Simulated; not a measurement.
**Geometry relaxation of AlSiNH7ClO (part 1 of 2)**

The run: geometry relaxation of AlSiNH7ClO. Method and program: RKS PBE/cc-pVDZ.

The input holds or restrains some coordinates. It belongs to a series of runs on one base structure; here: pulled along the bonds that form and break, towards end A.

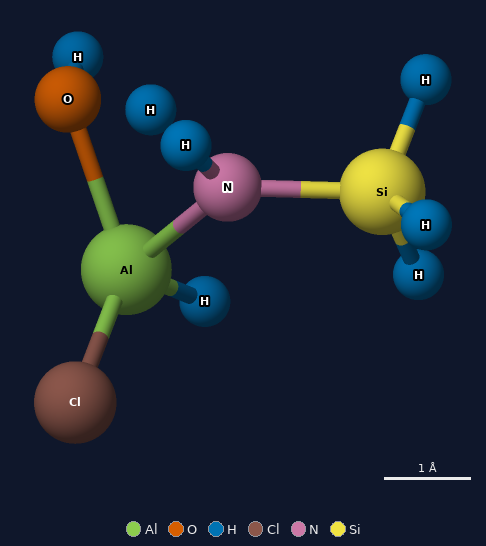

**Figure 1.** The structure as given in the input (ball-and-stick view, seen at a tilt). Sticks mark near contacts.

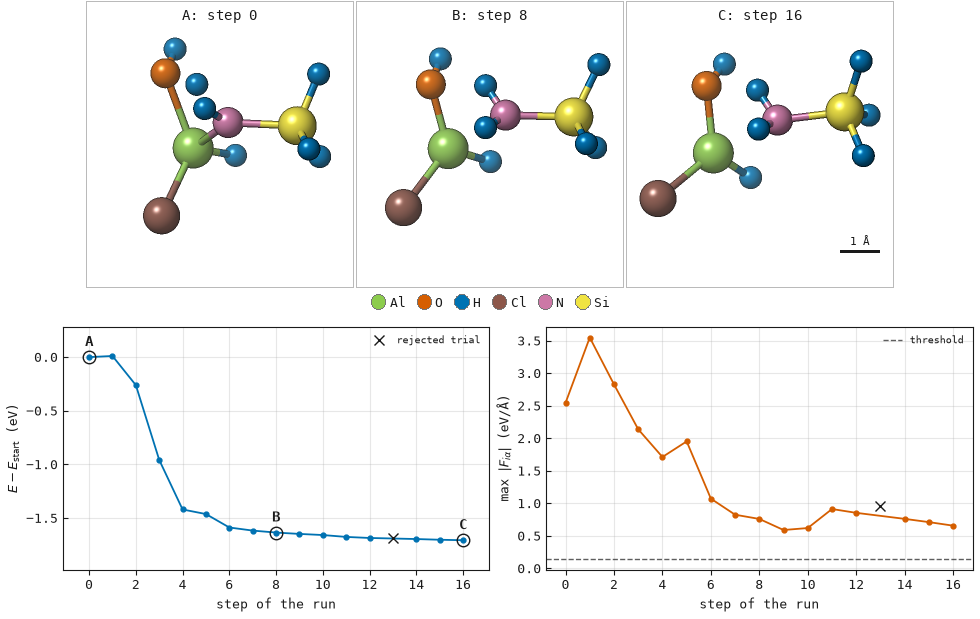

**Figure 2.** Frames of the restrained relaxation (ball-and-stick view, seen at a tilt) above the curves, on which the letters mark them (the first geometry is step 0 here and step 1 in the log).

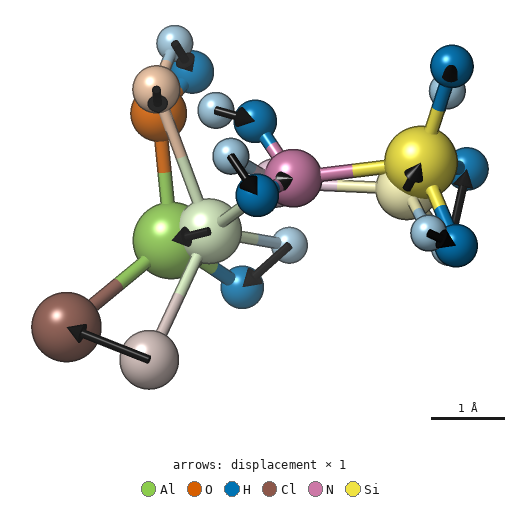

**Figure 3.** Start (faint) and end (solid) with the displacements as black arrows, at true length (ball-and-stick view, seen at a tilt). The two geometries are laid on each other by the best rigid fit. The largest move after the best rigid fit is that of Cl4, 1.27 Å. Largest moves by element: Cl 1.27 Å, H 1.11 Å, Al 0.61 Å, O 0.60 Å, Si 0.48 Å, N 0.37 Å. Distances before and after: Al1–N6 2.220 → 3.103 Å, Al1–O2 2.130 → 1.774 Å, N6–H12 1.368 → 1.046 Å, Al1–Cl4 2.230 → 2.140 Å. New bonds form: N6–H12 (1.37 → 1.05 Å). Bonds break: Al1–N6 (2.22 → 3.10 Å). Among the angles that change: Al1–O2–H3 109.5° → 116.0°, H7–N6–Si8 120.0° → 114.2°, N6–Si8–H10 109.5° → 115.2°. After 16 geometry steps the energy has fallen by 1.706 eV. Largest force component: 2.5 eV/Å at the start, 0.66 eV/Å at the end. The line search rejected the trial step at point 13 (counted from 0) and went back. (Atoms are counted from 1 in the order of the input.)

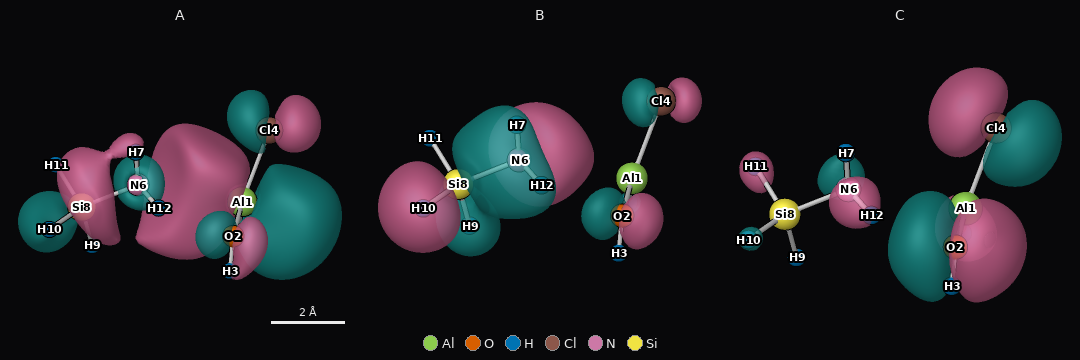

**Figure 4.** Three frontier orbitals at ±0.06 Å⁻³ᐟ² (teal and pink are the two phases). C is the HOMO−1 (−7.23 eV). B is the HOMO (−6.39 eV). A is the LUMO (−1.29 eV). By Hirshfeld shares it lies mainly on Al1 (60 %) and Cl4 (10 %). The HOMO–LUMO gap is 5.10 eV between the orbital energies.

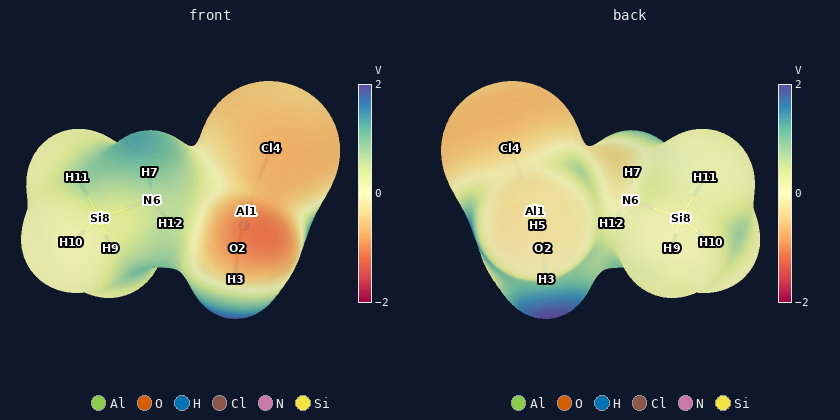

**Figure 5.** The electrostatic potential painted on the density surface at 0.001 e/bohr³, seen face on and from behind; the colour scale runs from red (negative) to blue (positive).

These pictures come from the run below.

**Input**
```yaml
crystal:
  periodic: [false, false, false]
  atoms:
    - { symbol: Al, position_ang: [0.0, 0.0, 0.0] }
    - { symbol: O, position_ang: [0.0, 0.0, 2.13] }
    - { symbol: H, position_ang: [-0.9095, -0.2814, 2.4671] }
    - { symbol: Cl, position_ang: [1.9312, 0.0, -1.115] }
    - { symbol: H, position_ang: [-1.351, 0.0, -0.78] }
    - { symbol: "N", position_ang: [0.4735, 2.0529, 0.7] }
    - { symbol: H, position_ang: [1.2467, 2.206, 1.4087] }
    - { symbol: Si, position_ang: [-0.466, 3.4729, 0.0571] }
    - { symbol: H, position_ang: [-1.2453, 3.0558, -1.1049] }
    - { symbol: H, position_ang: [-1.3665, 3.9707, 1.0929] }
    - { symbol: H, position_ang: [0.459, 4.5329, -0.3331] }
    - { symbol: H, position_ang: [0.29, 1.2573, 1.7979] }
basis:
  gaussian: { orbitals: cc-pVDZ }
hamiltonian:
  xc: pbe
relax:
  f_tol: 0.15
  max_steps: 25
  restrain:
    - { distance: [0, 5], at: 3.12, k: 30.0 }
    - { distance: [11, 1], at: 2.21, k: 30.0 }
    - { distance: [0, 1], at: 1.78, k: 30.0 }
    - { distance: [11, 5], at: 1.06, k: 30.0 }
output:
  orbitals: {}
```

Launch command:
```bash
dft run input.yaml --threads 4 --pin off --max-ram 5120MiB --backend cpu --events-out ev --progress --plain --runs-dir out
```

**What the program printed**
```
The last accepted step is kept in [file] (removed where the run ends without a failure and the disk answers)
Engine: dft, aarch64-unknown-linux-gnu
Functional definition: PBE
  parameter kappa = 0.804
  parameter beta = 0.06672455060314922
  exchange = pbe_x(kappa = kappa, mu = beta*pi^2/3)
  correlation = pbe_c(beta = beta)
1494 factors; their error is unknown
mean field evaluation 1: about -30621.5863 eV, gradient 7.4e1 eV
mean field evaluation 2: about -30538.0010 eV, gradient 1.7e2 eV
mean field evaluation 4: about -30632.5196 eV, gradient 1.2e1 eV
mean field evaluation 8: about -30632.8927 eV, gradient 1.3e-1 eV
mean field evaluation 16: about -30632.8309 eV, gradient 4.4e-4 eV
mean field -30632.83089885 eV, -1125.7357718543 hartree, gradient 3.5e-5 eV, S^2 0.000000; 0 other end points of the search recorded, 0 dependent functions left out
the calculation of the forces begins
reference -30632.83094739 eV, -1125.7357736381 hartree; 33, 33 occupied and 84, 84 virtual orbitals, 1494 factors
relax step   1: F+E_penalty+E_count = -30632.83089885 eV  Δ(F+E_penalty+E_count) = +0.000e0 eV  max|allowed force component| = 2.545e0 eV/Å  E_restraint = 26.96498280 eV  max|allowed force component, restraints' pulls added| = 3.015e1 eV/Å  Δτ_max = 0.0000 Å  (29 SCF iters, accepted)
  distance Al 0 - N 5 = 2.2200 Å
  distance H 11 - O 1 = 1.3324 Å
  distance Al 0 - O 1 = 2.1300 Å
  distance H 11 - N 5 = 1.3682 Å
these checks for a lower state are left out or cut short: starts, cluster_reference, orbital_swaps, neighbouring_geometries, increment
1494 factors; their error is unknown
mean field -30632.82032297 eV, -1125.7353831977 hartree, gradient 8.8e-6 eV, S^2 0.000000; 0 other end points of the search recorded, 0 dependent functions left out
[... from here on the field's lines of each further geometry are left out, up to the last ...]
relax step   2: F+E_penalty+E_count = -30632.82032297 eV  Δ(F+E_penalty+E_count) = +1.058e-2 eV  max|allowed force component| = 3.549e0 eV/Å  E_restraint = 10.63393305 eV  max|allowed force component, restraints' pulls added| = 1.957e1 eV/Å  Δτ_max = 0.1946 Å  (35 SCF iters, accepted)
relax step   3: F+E_penalty+E_count = -30633.09197095 eV  Δ(F+E_penalty+E_count) = -2.716e-1 eV  max|allowed force component| = 2.829e0 eV/Å  E_restraint = 2.34527132 eV  max|allowed force component, restraints' pulls added| = 6.888e0 eV/Å  Δτ_max = 0.1947 Å  (34 SCF iters, accepted)
relax step   4: F+E_penalty+E_count = -30633.78881169 eV  Δ(F+E_penalty+E_count) = -6.968e-1 eV  max|allowed force component| = 2.139e0 eV/Å  E_restraint = 0.07157490 eV  max|allowed force component, restraints' pulls added| = 2.339e0 eV/Å  Δτ_max = 0.1912 Å  (34 SCF iters, accepted)
relax step   5: F+E_penalty+E_count = -30634.25059961 eV  Δ(F+E_penalty+E_count) = -4.618e-1 eV  max|allowed force component| = 1.713e0 eV/Å  E_restraint = 0.01246754 eV  max|allowed force component, restraints' pulls added| = 1.261e0 eV/Å  Δτ_max = 0.1999 Å  (35 SCF iters, accepted)
relax step   6: F+E_penalty+E_count = -30634.29341582 eV  Δ(F+E_penalty+E_count) = -4.282e-2 eV  max|allowed force component| = 1.952e0 eV/Å  E_restraint = 0.00983626 eV  max|allowed force component, restraints' pulls added| = 1.952e0 eV/Å  Δτ_max = 0.2000 Å  (29 SCF iters, accepted)
relax step   7: F+E_penalty+E_count = -30634.41860918 eV  Δ(F+E_penalty+E_count) = -1.252e-1 eV  max|allowed force component| = 1.072e0 eV/Å  E_restraint = 0.00799268 eV  max|allowed force component, restraints' pulls added| = 3.823e-1 eV/Å  Δτ_max = 0.1997 Å  (29 SCF iters, accepted)
relax step   8: F+E_penalty+E_count = -30634.44731190 eV  Δ(F+E_penalty+E_count) = -2.870e-2 eV  max|allowed force component| = 8.255e-1 eV/Å  E_restraint = 0.00966706 eV  max|allowed force component, restraints' pulls added| = 1.704e-1 eV/Å  Δτ_max = 0.1722 Å  (28 SCF iters, accepted)
relax step   9: F+E_penalty+E_count = -30634.46586140 eV  Δ(F+E_penalty+E_count) = -1.855e-2 eV  max|allowed force component| = 7.605e-1 eV/Å  E_restraint = 0.00971660 eV  max|allowed force component, restraints' pulls added| = 4.872e-1 eV/Å  Δτ_max = 0.1741 Å  (27 SCF iters, accepted)
relax step  10: F+E_penalty+E_count = -30634.47839341 eV  Δ(F+E_penalty+E_count) = -1.253e-2 eV  max|allowed force component| = 5.904e-1 eV/Å  E_restraint = 0.00849093 eV  max|allowed force component, restraints' pulls added| = 5.296e-1 eV/Å  Δτ_max = 0.1369 Å  (28 SCF iters, accepted)
relax step  11: F+E_penalty+E_count = -30634.48884063 eV  Δ(F+E_penalty+E_count) = -1.045e-2 eV  max|allowed force component| = 6.206e-1 eV/Å  E_restraint = 0.00675804 eV  max|allowed force component, restraints' pulls added| = 1.869e-1 eV/Å  Δτ_max = 0.1122 Å  (28 SCF iters, accepted)
relax step  12: F+E_penalty+E_count = -30634.50638382 eV  Δ(F+E_penalty+E_count) = -1.754e-2 eV  max|allowed force component| = 9.129e-1 eV/Å  E_restraint = 0.00885121 eV  max|allowed force component, restraints' pulls added| = 1.451e-1 eV/Å  Δτ_max = 0.1937 Å  (29 SCF iters, accepted)
relax step  13: F+E_penalty+E_count = -30634.51615278 eV  Δ(F+E_penalty+E_count) = -9.769e-3 eV  max|allowed force component| = 8.543e-1 eV/Å  E_restraint = 0.00786106 eV  max|allowed force component, restraints' pulls added| = 1.915e-1 eV/Å  Δτ_max = 0.1915 Å  (27 SCF iters, accepted)
relax step  14: F+E_penalty+E_count = -30634.51491401 eV  Δ(F+E_penalty+E_count) = +1.239e-3 eV  max|allowed force component| = 9.564e-1 eV/Å  E_restraint = 0.00825378 eV  max|allowed force component, restraints' pulls added| = 3.045e-1 eV/Å  Δτ_max = 0.1782 Å  (27 SCF iters, rejected (line search))
relax step  15: F+E_penalty+E_count = -30634.52612850 eV  Δ(F+E_penalty+E_count) = -9.976e-3 eV  max|allowed force component| = 7.617e-1 eV/Å  E_restraint = 0.00758143 eV  max|allowed force component, restraints' pulls added| = 5.974e-2 eV/Å  Δτ_max = 0.0891 Å  (28 SCF iters, accepted)
relax step  16: F+E_penalty+E_count = -30634.53272356 eV  Δ(F+E_penalty+E_count) = -6.595e-3 eV  max|allowed force component| = 7.117e-1 eV/Å  E_restraint = 0.00771676 eV  max|allowed force component, restraints' pulls added| = 5.797e-2 eV/Å  Δτ_max = 0.0975 Å  (28 SCF iters, accepted)
the calculation of the forces begins
reference -30634.53735492 eV, -1125.7984829579 hartree; 33, 33 occupied and 84, 84 virtual orbitals, 1494 factors
relax step  17: F+E_penalty+E_count = -30634.53730334 eV  Δ(F+E_penalty+E_count) = -4.580e-3 eV  max|allowed force component| = 6.572e-1 eV/Å  E_restraint = 0.00766021 eV  max|allowed force component, restraints' pulls added| = 1.339e-1 eV/Å  Δτ_max = 0.1463 Å  (28 SCF iters, accepted)
  distance Al 0 - N 5 = 3.1033 Å
  distance H 11 - O 1 = 2.2127 Å
  distance Al 0 - O 1 = 1.7741 Å
  distance H 11 - N 5 = 1.0463 Å
1494 factors; their error is unknown
mean field -30634.53730334 eV, -1125.7984810625 hartree, gradient 1.8e-5 eV, S^2 0.000000; 1 other end points of the search recorded, 0 dependent functions left out
the calculation of the forces begins
reference -30634.53735492 eV, -1125.7984829579 hartree; 33, 33 occupied and 84, 84 virtual orbitals, 1494 factors
Total energy: -30634.53735492 eV, -1125.7984829579 hartree
Atom 0 at     0.156636    -0.582343    -0.002649 Å, force    -0.005114     0.513536     0.365180 eV/Å
Atom 1 at    -0.278036    -0.358445     1.702741 Å, force    -0.034297    -0.103913    -0.212354 eV/Å
Atom 2 at    -1.231068    -0.414660     1.912266 Å, force     0.068591     0.003467    -0.014921 eV/Å
Atom 3 at     2.223064    -1.018690    -0.344770 Å, force    -0.004127     0.014398     0.003326 eV/Å
Atom 4 at    -0.912467    -0.698130    -1.173052 Å, force     0.007291     0.004601    -0.006127 eV/Å
Atom 5 at     0.483707     2.411589     0.745400 Å, force    -0.161443    -0.657230     0.190857 eV/Å
Atom 6 at     1.475245     2.636469     0.901356 Å, force    -0.011271    -0.028953     0.013848 eV/Å
Atom 7 at    -0.534822     3.823340     0.367975 Å, force    -0.076308     0.058684    -0.056405 eV/Å
Atom 8 at    -1.825763     3.312019    -0.243996 Å, force     0.127736     0.061426     0.072979 eV/Å
Atom 9 at    -0.897594     4.699544     1.563074 Å, force     0.058864    -0.073142    -0.133927 eV/Å
Atom 10 at     0.232712     4.654549    -0.643501 Å, force    -0.107072    -0.097752     0.126993 eV/Å
Atom 11 at     0.170485     1.801858     1.535857 Å, force     0.137150     0.304877    -0.349449 eV/Å
Dipole moment:    -0.385448     0.231045     0.204618 e Å
```

**Trajectory as extended XYZ (Å, eV, eV/Å), 17 frames, from step=1 to step=17**
```
12
Properties=species:S:1:pos:R:3:forces:R:3 step=1 energy=-30632.83090
Al    0.0000    0.0000    0.0000    2.0694   2.5452   1.6974
O     0.0000    0.0000    2.1300   -0.4821  -0.8440  -1.5217
H    -0.9095   -0.2814    2.4671    1.0931   0.7198  -0.2882
Cl    1.9312    0.0000   -1.1150   -0.6205  -0.8529   0.3048
H    -1.3510    0.0000   -0.7800   -0.4128  -0.3563  -0.0061
N     0.4735    2.0529    0.7000   -0.2848  -1.5132   1.6508
H     1.2467    2.2060    1.4087    0.2515   0.7566  -1.6299
Si   -0.4660    3.4729    0.0571    1.0219  -1.1285   1.1929
H    -1.2453    3.0558   -1.1049   -0.3968  -0.4171  -0.6444
H    -1.3665    3.9707    1.0929   -0.7056   0.4899   0.5765
H     0.4590    4.5329   -0.3331    0.5497   0.6714  -0.2650
H     0.2900    1.2573    1.7979   -2.0831  -0.0709  -1.0671
12
Properties=species:S:1:pos:R:3:forces:R:3 step=2 energy=-30632.82032
Al   -0.0179   -0.1834    0.0378    1.5518   2.1615   1.8926
O    -0.0249   -0.1594    2.0467   -0.3026  -0.4561  -1.7801
H    -0.9168   -0.2856    2.4703    0.6130   0.0165  -0.4763
Cl    1.9165   -0.0185   -1.1066   -0.8776  -0.7852   0.5548
H    -1.3565   -0.0099   -0.7784   -0.2092  -0.3478  -0.0116
N     0.4971    2.1896    0.7969   -1.0487  -3.5487   1.7920
H     1.2875    2.2405    1.4176    2.2220   1.6807  -0.6870
Si   -0.4659    3.4878    0.0666    0.5381  -0.3930   1.0086
H    -1.2472    3.0495   -1.1091   -0.1565  -0.4037  -0.3451
H    -1.3779    3.9797    1.1011   -0.7338   0.5238   0.4166
H     0.4659    4.5439   -0.3367    0.4413   0.5838  -0.2691
H     0.3021    1.4328    1.7147   -2.0378   0.9681  -2.0956
```

Time and hardware: the PBE/cc-pVDZ relaxation behind this (12 atoms in its input) took 29 s on 4 threads of Arm Neoverse V1, with a peak memory of 0.19 GiB. The host was shared, and the program was a development build.
